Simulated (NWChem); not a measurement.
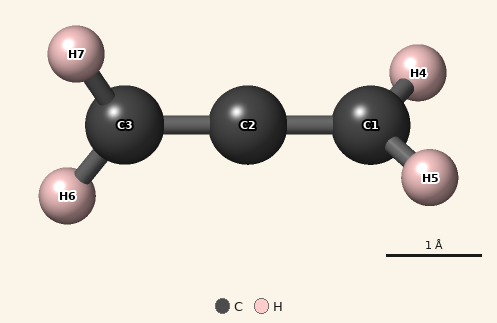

**Figure 1.** The input geometry (ball-and-stick view, seen on its broad side; atoms are numbered from 1 in the order of the input).

Energy and gradient calculation, with input and output: C3H4 (part 1 of 2)

The run: energy and gradient calculation of C3H4. Method and program: MP2/def2-SVP, RHF (NWChem 7.3.0).

The geometry comes from this level: PBE0-D4/def2-TZVP.

Log
```
Northwest Computational Chemistry Package (NWChem) 7.3.0
             --------------------------------------------------------

           Job information
           ---------------

    nwchem branch   = 7.3.0
    use scalapack   = T
    input           = c3h4.nw
    prefix          = c3h4.
    data base       = ./c3h4.db
    status          = startup
    nproc           =        1

           Memory information
           ------------------

    heap     =     72089600 doubles =      550.0 Mbytes
    stack    =     72089597 doubles =      550.0 Mbytes
    global   =    144179200 doubles =     1100.0 Mbytes (distinct from heap & stack)
    total    =    288358397 doubles =     2200.0 Mbytes
    verify   = yes
    hardfail = no

           Directory information
           ---------------------

  0 permanent = .
  0 scratch   = .

                                NWChem Input Module
                                -------------------

                                     C3H4 mp2
                                     --------

 Scaling coordinates for geometry "geometry" by  1.889725989
 (inverse scale =  0.529177249)

                             Geometry "geometry" -> ""
                             -------------------------

 Output coordinates in angstroms (scale by  1.889725989 to convert to a.u.)

  No.       Tag          Charge          X              Y              Z
 ---- ---------------- ---------- -------------- -------------- --------------
    1 C                    6.0000    -1.04307000     0.33092000    -0.70049000
    2 C                    6.0000     0.00000000     0.00000000     0.00000000
    3 C                    6.0000     1.04306000    -0.33092000     0.70050000
    4 H                    1.0000    -1.94448000    -0.27270000    -0.68425000
    5 H                    1.0000    -1.04261000     1.22037000    -1.32181000
    6 H                    1.0000     1.81483000    -0.97286000     0.28885000
    7 H                    1.0000     1.17227000     0.02517000     1.71720000

      Atomic Mass
      -----------

      C                 12.000000
      H                  1.007825

 Effective nuclear repulsion energy (a.u.)      59.4311387505

            Nuclear Dipole moment (a.u.)
            ----------------------------
        X                 Y               Z
 ---------------- ---------------- ----------------
    -0.0000944863    -0.0000377945     0.0000944863

            XYZ format geometry
            -------------------
     7
 geometry
 C                    -1.04307000     0.33092000    -0.70049000
 C                     0.00000000     0.00000000     0.00000000
 C                     1.04306000    -0.33092000     0.70050000
 H                    -1.94448000    -0.27270000    -0.68425000
 H                    -1.04261000     1.22037000    -1.32181000
 H                     1.81483000    -0.97286000     0.28885000
 H                     1.17227000     0.02517000     1.71720000

 ==============================================================================
                                internuclear distances
 ------------------------------------------------------------------------------
       center one      |      center two      | atomic units |  angstroms
 ------------------------------------------------------------------------------
    2 C                |   1 C                |     2.45533  |     1.29930
    3 C                |   2 C                |     2.45532  |     1.29930
    4 H                |   1 C                |     2.05030  |     1.08497
    5 H                |   1 C                |     2.05030  |     1.08497
    6 H                |   3 C                |     2.05031  |     1.08498
    7 H                |   3 C                |     2.05031  |     1.08498
 ------------------------------------------------------------------------------
                         number of included internuclear distances:          6
 ==============================================================================

 ==============================================================================
                                 internuclear angles
 ------------------------------------------------------------------------------
        center 1       |       center 2       |       center 3       |  degrees
 ------------------------------------------------------------------------------
    2 C                |   1 C                |   4 H                |   121.15
    2 C                |   1 C                |   5 H                |   121.14
    4 H                |   1 C                |   5 H                |   117.71
    1 C                |   2 C                |   3 C                |   180.00
    2 C                |   3 C                |   6 H                |   121.14
    2 C                |   3 C                |   7 H                |   121.15
    6 H                |   3 C                |   7 H                |   117.71
 ------------------------------------------------------------------------------
                            number of included internuclear angles:          7
 ==============================================================================

 Summary of "ao basis" -> "" (spherical)
 ------------------------------------------------------------------------------
       Tag                 Description            Shells   Functions and Types
 ---------------- ------------------------------  ------  ---------------------
 *                          def2-SVP                  on all atoms

                      Basis "ao basis" -> "ao basis" (spherical)
                      -----
  [basis functions not shown]

 Summary of "ao basis" -> "ao basis" (spherical)
 ------------------------------------------------------------------------------
       Tag                 Description            Shells   Functions and Types
 ---------------- ------------------------------  ------  ---------------------
 C                          def2-SVP                 6       14   3s2p1d
 H                          def2-SVP                 3        5   2s1p

                                 NWChem SCF Module
                                 -----------------

                                     C3H4 mp2

  ao basis        = "ao basis"
  functions       =    62
  atoms           =     7
  closed shells   =    11
  open shells     =     0
  charge          =   0.00
  wavefunction    = RHF
  input vectors   = atomic
  output vectors  = ./c3h4.movecs
  use symmetry    = F
  symmetry adapt  = F

 Summary of "ao basis" -> "ao basis" (spherical)
 ------------------------------------------------------------------------------
       Tag                 Description            Shells   Functions and Types
 ---------------- ------------------------------  ------  ---------------------
 C                          def2-SVP                 6       14   3s2p1d
 H                          def2-SVP                 3        5   2s1p

 Forming initial guess at       0.0s

      Superposition of Atomic Density Guess
      -------------------------------------

 Sum of atomic energies:        -114.87154762

      Non-variational initial energy
      ------------------------------

 Total energy =    -116.670012
 1-e energy   =    -269.814202
 2-e energy   =      93.713051
 HOMO         =      -0.317366
 LUMO         =       0.019206

 Starting SCF solution at       0.1s

 ----------------------------------------------
         Quadratically convergent ROHF

 Convergence threshold     :          1.000E-08
 Maximum no. of iterations :           80
 Final Fock-matrix accuracy:          1.000E-10
 ----------------------------------------------

              iter       energy          gnorm     gmax       time
             ----- ------------------- --------- --------- --------
                 1     -115.7427725691  5.84D-01  2.16D-01      0.2
                 2     -115.7767326607  1.37D-01  3.39D-02      0.4
                 3     -115.7782835978  9.90D-03  4.39D-03      0.6
                 4     -115.7783052823  9.06D-05  2.42D-05      1.0
                 5     -115.7783052832  1.39D-09  3.87D-10      1.6

       Final RHF  results
       ------------------

         Total SCF energy =   -115.778305283151
      One-electron energy =   -272.279038410723
      Two-electron energy =     97.069594377120
 Nuclear repulsion energy =     59.431138750451

        Time for solution =      1.5s

             Final eigenvalues
             -----------------

              1
    1  -11.2611
    2  -11.2413
    3  -11.2411
    4   -1.0640
    5   -0.9497
    6   -0.7084
    7   -0.6308
    8   -0.6077
    9   -0.6076
   10   -0.3790
   11   -0.3790
   12    0.1663
   13    0.1663
   14    0.2097
   15    0.2229
   16    0.2820
   17    0.2820
   18    0.4263
   19    0.4633
   20    0.5082
   21    0.6324

                       ROHF Final Molecular Orbital Analysis
                       -------------------------------------

 Vector    2  Occ=2.000000D+00  E=-1.124131D+01
              MO Center=  4.2D-03, -1.3D-03,  2.8D-03, r^2= 1.7D+00
   Bfn.  Coefficient  Atom+Function         Bfn.  Coefficient  Atom+Function
  ----- ------------  ---------------      ----- ------------  ---------------
     1      0.698974  1 C  s                 29     -0.701790  3 C  s

 Vector    3  Occ=2.000000D+00  E=-1.124114D+01
              MO Center= -4.2D-03,  1.3D-03, -2.8D-03, r^2= 1.7D+00
   Bfn.  Coefficient  Atom+Function         Bfn.  Coefficient  Atom+Function
  ----- ------------  ---------------      ----- ------------  ---------------
     1      0.700285  1 C  s                 29      0.697462  3 C  s

 Vector    4  Occ=2.000000D+00  E=-1.063992D+00
              MO Center= -1.2D-06, -1.1D-06,  6.1D-07, r^2= 1.4D+00
   Bfn.  Coefficient  Atom+Function         Bfn.  Coefficient  Atom+Function
  ----- ------------  ---------------      ----- ------------  ---------------
    16      0.425638  2 C  s                  2      0.278423  1 C  s
    30      0.278424  3 C  s                 15     -0.217782  2 C  s

 Vector    5  Occ=2.000000D+00  E=-9.497214D-01
              MO Center= -7.0D-06,  3.8D-07, -4.9D-06, r^2= 2.2D+00
   Bfn.  Coefficient  Atom+Function         Bfn.  Coefficient  Atom+Function
  ----- ------------  ---------------      ----- ------------  ---------------
     2      0.347462  1 C  s                 30     -0.347461  3 C  s
    18     -0.241618  2 C  px                 1     -0.181772  1 C  s
    29      0.181771  3 C  s                 20     -0.162264  2 C  pz

 Vector    6  Occ=2.000000D+00  E=-7.083925D-01
              MO Center= -4.0D-06, -7.5D-07,  1.0D-05, r^2= 3.5D+00
   Bfn.  Coefficient  Atom+Function         Bfn.  Coefficient  Atom+Function
  ----- ------------  ---------------      ----- ------------  ---------------
    16      0.312836  2 C  s                  4      0.211297  1 C  px
    32     -0.211295  3 C  px                43     -0.182365  4 H  s
    48     -0.182362  5 H  s                 53     -0.182359  6 H  s
    58     -0.182368  7 H  s                  2     -0.162726  1 C  s
    30     -0.162728  3 C  s

 Vector    7  Occ=2.000000D+00  E=-6.308268D-01
              MO Center= -1.7D-05,  5.2D-06,  3.8D-05, r^2= 2.8D+00
   Bfn.  Coefficient  Atom+Function         Bfn.  Coefficient  Atom+Function
  ----- ------------  ---------------      ----- ------------  ---------------
    18      0.303651  2 C  px                 4     -0.268393  1 C  px
    32     -0.268381  3 C  px                20      0.203917  2 C  pz
     6     -0.180243  1 C  pz                34     -0.180265  3 C  pz
    43      0.158494  4 H  s                 48      0.158476  5 H  s
    53     -0.158462  6 H  s                 58     -0.158509  7 H  s

 Vector    8  Occ=2.000000D+00  E=-6.076522D-01
              MO Center= -1.1D+00,  3.4D-01, -7.2D-01, r^2= 1.5D+00
   Bfn.  Coefficient  Atom+Function         Bfn.  Coefficient  Atom+Function
  ----- ------------  ---------------      ----- ------------  ---------------
     5      0.331264  1 C  py                43     -0.296356  4 H  s
    48      0.296365  5 H  s                  4      0.204728  1 C  px

 Vector    9  Occ=2.000000D+00  E=-6.076499D-01
              MO Center=  1.1D+00, -3.4D-01,  7.2D-01, r^2= 1.5D+00
   Bfn.  Coefficient  Atom+Function         Bfn.  Coefficient  Atom+Function
  ----- ------------  ---------------      ----- ------------  ---------------
    34      0.318064  3 C  pz                53     -0.296373  6 H  s
    58      0.296345  7 H  s                 33      0.229489  3 C  py
```

Run time: the NWChem run behind this (7 atoms in its input) took 4.8 s (wall time) on one thread of Intel Xeon 6975P-C (Granite Rapids). Command: `nwchem c3h4.nw > c3h4.out`. The host was shared with other jobs.
